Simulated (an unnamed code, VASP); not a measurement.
# Te2W (2H-WTe2 monolayer): VASP beside the unnamed code

Aim: how closely do two programs agree when they are given the same cell, functional and k mesh?

Program: the unnamed code. Level of theory: plane waves, with VASP 6.6.1 beside it; band structure at PBE with D3(BJ), band structure at PBE with D3(BJ), spin-orbit coupling and single point at PBE with D3(BJ). Results are calculated unless marked as measured.

## (1) Starting point

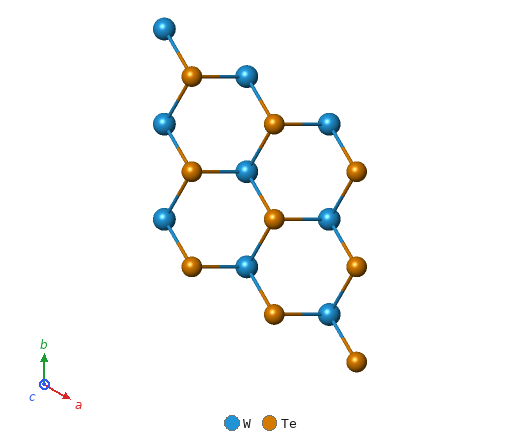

The starting structure, seen from above (tungsten blue, tellurium orange). 3×3×1 cells are drawn.

The cell holds 3 atoms: 1 W and 2 Te. Cell: a = 3.501 Å, b = 3.501 Å, c = 22.000 Å, α = 90.0°, β = 90.0°, γ = 120.0°. Vacuum lies along c.

As a file:

```cif
data_structure
_symmetry_space_group_name_H-M 'P 1'
_symmetry_Int_Tables_number 1
_cell_length_a 3.5011
_cell_length_b 3.5011
_cell_length_c 22.0000
_cell_angle_alpha 90.000
_cell_angle_beta 90.000
_cell_angle_gamma 120.000
_cell_volume 233.54
loop_
_atom_site_label
_atom_site_type_symbol
_atom_site_fract_x
_atom_site_fract_y
_atom_site_fract_z
_atom_site_occupancy
W1 W 0.33333 0.66667 0.50000 1
Te2 Te 0.66667 0.33333 0.41713 1
Te3 Te 0.66667 0.33333 0.58287 1
```

## (2) the unnamed code: band structure, PBE with D3(BJ)

The unnamed code runs on its default PAW (the set named soft_2) files.

The same path points are solved in both programs, so levels can be compared one by one.

Contents of input.yaml:

```yaml
crystal:
  lattice:
    - [3.5010827409, 0.0, 0.0]
    - [-1.7505413705, 3.0320265944, 0.0]
    - [0.0, 0.0, 22.0]
  atoms:
    - { symbol: W, position: [0.3333333333, 0.6666666667, 0.5] }
    - { symbol: Te, position: [0.6666666667, 0.3333333333, 0.4171321142] }
    - { symbol: Te, position: [0.6666666667, 0.3333333333, 0.5828678858] }
hamiltonian:
  xc: pbe
  pseudopotentials: { kind: paw }
  dispersion: d3bj
kpoints:
  mp_grid: { grid: [12, 12, 1] }
  band_path:
    path:
      - [0.0, 0.0, 0.0]
      - [0.03846, 0.0, 0.0]
      - [0.07692, 0.0, 0.0]
      - [0.15385, 0.0, 0.0]
      - [0.19231, 0.0, 0.0]
      - [0.26923, 0.0, 0.0]
      - [0.30769, 0.0, 0.0]
      - [0.34615, 0.0, 0.0]
      - [0.42308, 0.0, 0.0]
      - [0.46154, 0.0, 0.0]
      - [0.5, 0.0, 0.0]
      - [0.48718, 0.02564, 0.0]
      - [0.47436, 0.05128, 0.0]
      - [0.44872, 0.10256, 0.0]
      - [0.4359, 0.12821, 0.0]
      - [0.41026, 0.17949, 0.0]
      - [0.39744, 0.20513, 0.0]
      - [0.37179, 0.25641, 0.0]
      - [0.35897, 0.28205, 0.0]
      - [0.34615, 0.30769, 0.0]
      - [0.33333, 0.33333, 0.0]
      - [0.30769, 0.30769, 0.0]
      - [0.25641, 0.25641, 0.0]
      - [0.23077, 0.23077, 0.0]
      - [0.20513, 0.20513, 0.0]
      - [0.15385, 0.15385, 0.0]
      - [0.12821, 0.12821, 0.0]
      - [0.07692, 0.07692, 0.0]
      - [0.05128, 0.05128, 0.0]
      - [0.0, 0.0, 0.0]
    npoints: 1
scf:
  occupations: { method: gaussian, width: 0.03 }
  n_extra_bands: 7
efield:
  axis: 3
  dipole_correction: true
  ramp_width: 0.04
output:
  forces: true
  eigenvalues: true
  write_density: true
  write_potential: true
  elf: true
  volumetric_format: npy
```

Run with:

```sh
> dft run input.yaml --threads 4 --pin off --max-ram 9216MiB --backend cpu --events-out ev --progress --plain --runs-dir out
```

Numbers of over 12 decimals in the logs are rounded to 6 here.

Log:

```text
scf.n_extra_bands = 7 over 23 filled bands (N_el = 46.0): the run solves 30 bands
Engine: dft, aarch64-unknown-linux-gnu
Pseudopotentials: kind: paw
Pseudopotential: W, paw, valence charge 14, recommended cutoff 420 eV (normal), W.paw
Pseudopotential: Te, paw, valence charge 16, recommended cutoff 420 eV (normal), Te.paw
Functional definition: PBE
  parameter kappa = 0.804
  parameter beta = 0.066725
  exchange = pbe_x(kappa = kappa, mu = beta*pi^2/3)
  correlation = pbe_c(beta = beta)
Crystal: 3 atoms, lattice volume = 233.538 Å³
Basis set: ecut = 420 eV, 4519 PW (Γ), exchange–correlation on 48×48×300 points (8 copies of the dense FFT grid, shifted against one another)
Bands: 30, of which v1, the nominal top of the filled ones, is band 23 counted from 1 (22 counted from 0)
Symmetry: 6 space group operations
k-points: 19 of 144 (time reversal used)
Non-local potential: W, projectors of the file, l = 0: 3, l = 1: 2, l = 2: 2, l = 3: 1
Non-local potential: Te, projectors of the file, l = 0: 2, l = 1: 2, l = 2: 2, l = 3: 2
PAW form: soft (Blöchl's): semilocal exchange-correlation on the pseudo side does not see the compensation charge
PAW one-centre angular grid: W, 590 points (default); XC on 64 Gauss nodes
PAW one-centre angular grid: Te, 590 points (default); XC on 64 Gauss nodes
Initial density: superposition of atomic densities (neutral atoms: chi_scale 0, normalization atom), corrected by the library's trained network
Initial wavefunctions: pseudopotential atomic-orbital guess
Functional: x = pbe(κ = 0.804, μ = 0.219515), c = pbe(β = 0.066725)
SCF iter   1: F=—  HF=-24346.078771 eV  |F-HF|=—  |Δ(HF+E_count)|=         —  Δρ=2.60e-3  dr2=7.69e-3  ethr=1.77e-3  p=0.000 e·Å  D=4.58e-14 V/Å  ΔV_dip=-0.00 eV  dr2_dipole=3.06e-8  V_vac-E_F(+/−)=4.19/4.19 eV  ⟨swp⟩=11.1  Hψ=3181  notcnv=0
efield: sawtooth ramp at fractional position 0.9800 (placed from the atoms, in the widest stretch of the axis that holds none; the zero of the levels goes with the place), width 0.0400; the density the first Hamiltonian is built on has a dipole p = 0.000 e·Å; the dipole correction subtracts the counter field D = 4.58e-14 V/Å, which shifts the + side's vacuum level by -0.00 eV against the − side's; the planar-averaged density in the ramp window peaks in size at 1.8e-5 e/Å³
preconditioner: auto → Resta (q_TF=auto, 2.081 Å⁻¹)  ε∞=2.5  [insulator: Δε(μ)=1.235 eV  Ē_g=8.458 eV  σ=0.030 eV  W_gap=1.00  n_scr=20 (ndim 8)  ℏωp=10.3 eV  f_vac=0.657  D(μ)=0.00/eV (n_scr^D=0)  ε∞_Penn≈2.5  vacuum switching on, ρ_ref=5.2e-3 e/Å³]
SCF iter   2: F=—  HF=-24346.083127 eV  |F-HF|=—  |Δ(HF+E_count)|=   4.36e-3  Δρ=1.38e-3  dr2=2.24e-3  ethr=1.67e-5  p=-0.000 e·Å  D=-4.40e-5 V/Å  ΔV_dip=0.00 eV  dr2_dipole=1.17e-7  V_vac-E_F(+/−)=4.12/4.12 eV  ⟨swp⟩=2.1  Hψ=1222  notcnv=0  defer=46
SCF iter   3: F=—  HF=-24346.085623 eV  |F-HF|=—  |Δ(HF+E_count)|=   2.50e-3  Δρ=1.48e-4  dr2=8.35e-5  ethr=4.86e-6  p=0.000 e·Å  D=2.47e-4 V/Å  ΔV_dip=-0.01 eV  dr2_dipole=5.56e-6  V_vac-E_F(+/−)=4.03/4.04 eV  ⟨swp⟩=2.1  Hψ=775  notcnv=0  defer=46
SCF iter   4: F=—  HF=-24346.085681 eV  |F-HF|=—  |Δ(HF+E_count)|=   5.78e-5  Δρ=7.09e-5  dr2=1.00e-4  ethr=1.82e-7  p=-0.001 e·Å  D=-5.06e-4 V/Å  ΔV_dip=0.01 eV  dr2_dipole=2.92e-5  V_vac-E_F(+/−)=4.04/4.03 eV  ⟨swp⟩=2.4  Hψ=944  notcnv=0  defer=46
SCF iter   5: F=—  HF=-24346.085682 eV  |F-HF|=—  |Δ(HF+E_count)|=   1.28e-6  Δρ=5.23e-5  dr2=7.39e-5  ethr=1.82e-7  p=0.001 e·Å  D=4.40e-4 V/Å  ΔV_dip=-0.01 eV  dr2_dipole=2.20e-5  V_vac-E_F(+/−)=4.03/4.04 eV  ⟨swp⟩=2.0  Hψ=610  notcnv=0  defer=46
SCF iter   6: F=—  HF=-24346.085678 eV  |F-HF|=—  |Δ(HF+E_count)|=   4.14e-6  Δρ=2.11e-5  dr2=1.12e-5  ethr=1.61e-7  p=0.000 e·Å  D=1.76e-4 V/Å  ΔV_dip=-0.00 eV  dr2_dipole=3.29e-6  V_vac-E_F(+/−)=4.03/4.04 eV  ⟨swp⟩=1.7  Hψ=549  notcnv=0  defer=46
SCF iter   7: F=—  HF=-24346.085677 eV  |F-HF|=—  |Δ(HF+E_count)|=   4.87e-7  Δρ=8.29e-6  dr2=1.22e-6  ethr=2.44e-8  p=0.000 e·Å  D=4.10e-5 V/Å  ΔV_dip=-0.00 eV  dr2_dipole=2.18e-7  V_vac-E_F(+/−)=4.03/4.03 eV  ⟨swp⟩=2.0  Hψ=664  notcnv=0  defer=46
SCF iter   8: F=—  HF=-24346.085677 eV  |F-HF|=—  |Δ(HF+E_count)|=   5.27e-8  Δρ=4.29e-6  dr2=1.21e-7  ethr=2.65e-9  p=0.000 e·Å  D=5.48e-6 V/Å  ΔV_dip=-0.00 eV  dr2_dipole=8.88e-9  V_vac-E_F(+/−)=4.03/4.03 eV  ⟨swp⟩=2.0  Hψ=615  notcnv=0  defer=46
SCF iter   9: F=-24346.085677 eV  HF=-24346.085677 eV  |F-HF|=2.08e-9  |Δ(HF+E_count)|=   5.09e-9  Δρ=1.02e-6  dr2=1.78e-9  ethr=2.17e-10  p=-0.000 e·Å  D=-2.07e-6 V/Å  ΔV_dip=0.00 eV  dr2_dipole=3.76e-12  V_vac-E_F(+/−)=4.03/4.03 eV  ⟨swp⟩=18.4  Hψ=4468  notcnv=0
SCF 1 converged in 9 iterations: F = -24346.085677 eV  dr2 = 1.78e-9
  greatest PAW one-centre occupation: 0.999 electrons in one spin orbital (limit 2), on the W atom at site 0 (counted from 0), in its partial waves of l = 0
NSCF: frozen V_eff on 30 k-points
efield: sawtooth ramp at fractional position 0.9800 (kept from the solve that this one continues, or follows in the run), width 0.0400; the density the first Hamiltonian is built on has a dipole p = -0.000 e·Å; the dipole correction subtracts the counter field D = -2.07e-6 V/Å, which shifts the + side's vacuum level by +0.00 eV against the − side's; the planar-averaged density in the ramp window peaks in size at 3.8e-6 e/Å³
SCF converged after 9 iterations
Free energy (F): -24346.085677 eV
Harris-Foulkes:  -24346.085677 eV  (|F-HF|=2.08e-9)
Internal energy: -24346.085677 eV  (E = F + TS)
E sigma→0 (E₀):  -24346.085677 eV
Fermi energy:    1.584744 eV
Dipole field:    D = -0.000004 V/Å  (p = -0.000006 e·Å, saw-weighted, corrected)
Work function:   Φ+ = 4.0328 eV   Φ− = 4.0327 eV
Levels:          The Fermi level and band energies are counted from a zero that moves with the ramp; work functions are not
--- Per-component energies (eV) ---
  E_band       = -1146.521638
  E_kinetic    = 813.607486
  E_local      = -39848.940703  (includes V_loc(G=0)·N_el)
  E_nonlocal   = -618.273262
  E_hartree    = 19920.906352
  E_xc         = -515.963812
  E_vxc        = -447.760673  (∫ρ·V_xc dr)
  E_paw        = -17888.532577  (= ΣΔE_a)
  E_vpaw       = -886.963297  (= ΣTr[D̂ρ^β])
  E_aug_tail   = -0.000413  (compensation charges beyond the density's cutoff)
  E_efield     = 0.000000  (sawtooth field / dipole correction)
  E_vefield    = 0.000000  (∫n·V_field dr)
  E_ewald      = 13792.284819
  E_disp       = -1.173568  (pairwise vdW)
  E_smearing   = -0.000000  (= −TS)
  E_closure    = 0.000000  (closes the sum)
  Σ components = -24346.085677   (vs F -24346.085677, Δ=0.00e0)
--- Forces (eV/Å), atoms counted from 1 ---
  atom   1  W      0.00000000     0.00000000     0.00000502
  atom   2  Te    -0.00000000    -0.00000000    -0.06432616
  atom   3  Te     0.00000000    -0.00000000     0.06432556
  max |Σ_I F_I| component: 4.43e-6 eV/Å
--- Band table (eV; the first three rows and the last of 19) ---
  k-point 0: bands = [... 19 lower, -0.7825, 0.1450, 0.1450, 0.3239, 4.1910, 4.1910, 4.4596, 4.4596, ... 3 higher]
  k-point 1: bands = [... 19 lower, -0.6947, -0.0065, 0.1268, 0.3245, 3.8159, 3.8294, 4.2472, 4.3069, ... 3 higher]
  k-point 2: bands = [... 19 lower, -0.4486, -0.3707, -0.0912, 0.2569, 2.9731, 3.3733, 3.7726, 4.5569, ... 3 higher]
  k-point 18: bands = [... 19 lower, -2.3341, -2.2357, -0.9946, 0.9750, 2.1945, 2.9802, 3.9237, 5.1681, ... 3 higher]
```

Elapsed: 4.8 s, on 4 threads of Arm Neoverse V2, shared host; peak memory 0.56 GiB; 18 s of CPU time.

(Continued in part 2 of 3.)

[Lines on the potential files, build, host, timing and source positions are cut from VASP's logs without a mark.]

[Logs are printed without paths, hosts, clocks, repeated set-up lines and the standing remarks that a program may print on its own settings, such as how far it seeks lower states.]

[Hosts, paths, dates, database ids (printed as entryN), source tags and the programs' standing remarks are cut or masked in the printed files.]
